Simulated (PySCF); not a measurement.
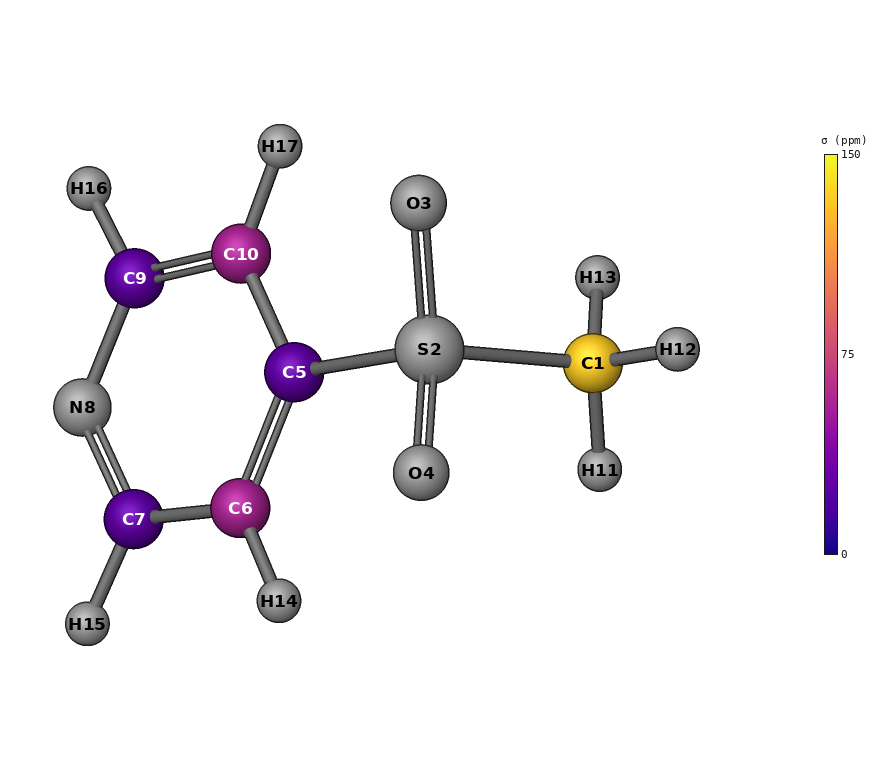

Atoms are coloured by their isotropic NMR shieldings (C only, the others grey). Computed geometry: PBE0-D3(BJ)/def2-SVP optimisation. No frequency run is at hand to confirm it as a minimum. Level of theory: GIAO ωB97X-D/pcSseg-1 NMR shielding, non-relativistic, gas phase (PySCF 2.14.0).

Give the isotropic NMR shieldings of the C atoms atom by atom.

| atom | σ (ppm) |
| --- | --- |
| C1 | 134.7 |
| C5 | 26.7 |
| C6 | 57.3 |
| C7 | 26.4 |
| C9 | 26.4 |
| C10 | 57.4 |

The wB97X-D/pcSseg-1 NMR shielding run behind this (17 atoms in its input) took 50 s (wall time) on one thread (processor not recorded).
